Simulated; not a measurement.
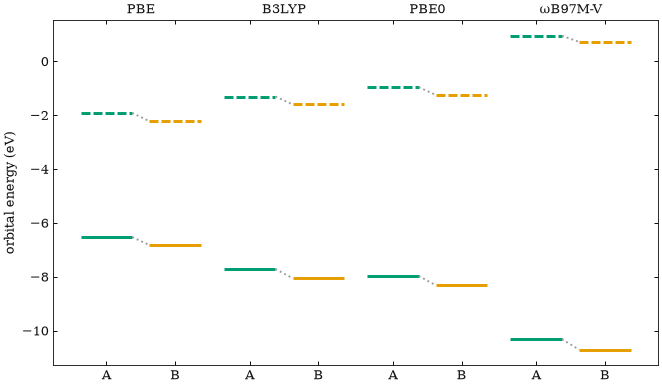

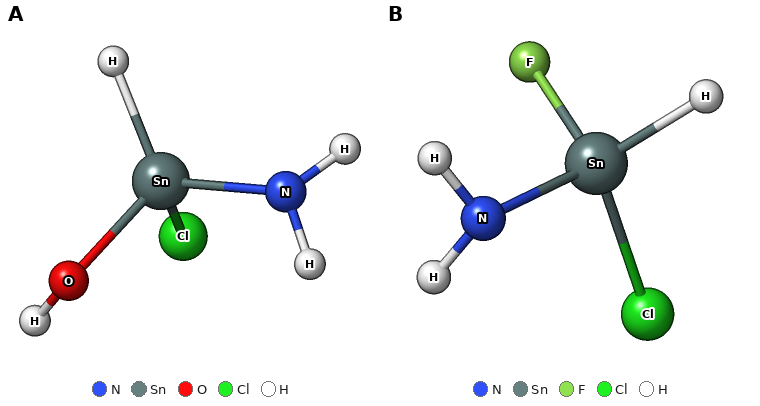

One change: A, SnNH₄OCl (SMILES [NH2][Sn@H]([OH])[Cl]), becomes B, SnNH₃ClF (SMILES [NH2][Sn@H]([F])[Cl]). OH on Sn is replaced by F. HOMO (solid) and LUMO (dashed) computed in def2-TZVPP at PBE0-D4/def2-TZVP geometries, both minima by their frequencies, gas phase. Empty levels above zero depend strongly on the basis.

> What does the change do to HOMO and LUMO?

PBE: the HOMO falls by 0.30 eV, the LUMO falls by 0.31 eV, and the separation goes from 4.61 to 4.60 eV. B3LYP: the HOMO falls by 0.35 eV, the LUMO falls by 0.30 eV, and the separation goes from 6.40 to 6.45 eV. PBE0: the HOMO falls by 0.35 eV, the LUMO falls by 0.29 eV, and the separation goes from 7.01 to 7.07 eV. ωB97M-V: the HOMO falls by 0.39 eV, the LUMO falls by 0.23 eV, and the separation goes from 11.26 to 11.42 eV.

> Do the functionals agree on the effect?

They agree on the direction for both levels; the HOMO shift lies between −0.39 and −0.30 eV and the LUMO shift between −0.31 and −0.23 eV, while the separations themselves differ by up to 6.8 eV between functionals.

Known limits of this run: core potentials past krypton; spin-orbit coupling is left out, and with Sn it can shift these values.
